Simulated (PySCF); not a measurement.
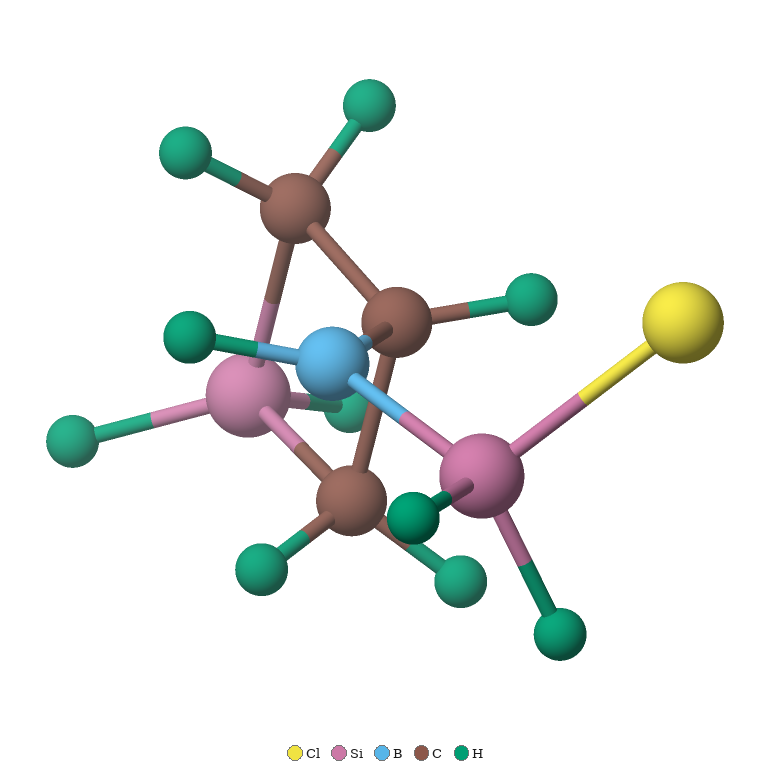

Computed geometry: GFN2-xTB optimisation. No frequency run is at hand to confirm it as a minimum. Level of theory: CAM-B3LYP/def2-SVPD, gas phase (PySCF 2.14.0). Excitations: vertical, linear response.

Computed properties:

The species is C3H10BClSi2 (`Cl[SiH2]BC1C[SiH2]C1`).
- dipole moment: 3.03 D
- HOMO energy (Kohn–Sham orbital): −9.03 eV
- LUMO energy (Kohn–Sham orbital): −0.84 eV
- HOMO–LUMO gap: 8.18 eV
- mean static polarisability: 114.4 bohr³
- lowest vertical singlet excitation: 4.60 eV
- its oscillator strength: 0.007
- brightest of the 8 lowest singlets: 5.31 eV
- its oscillator strength: 0.07

The geometry is semi-empirical. Around B, Si such bond lengths and angles can be off by a tenth of an ångström or more and by several degrees, and values that hang on the shape move with them.

The TDDFT CAM-B3LYP/def2-SVPD run behind this (17 atoms in its input) took 2.5 min (wall time) on one thread of Intel Xeon at 2.5 GHz, with a peak memory of 1 GiB. The host was shared with other jobs.
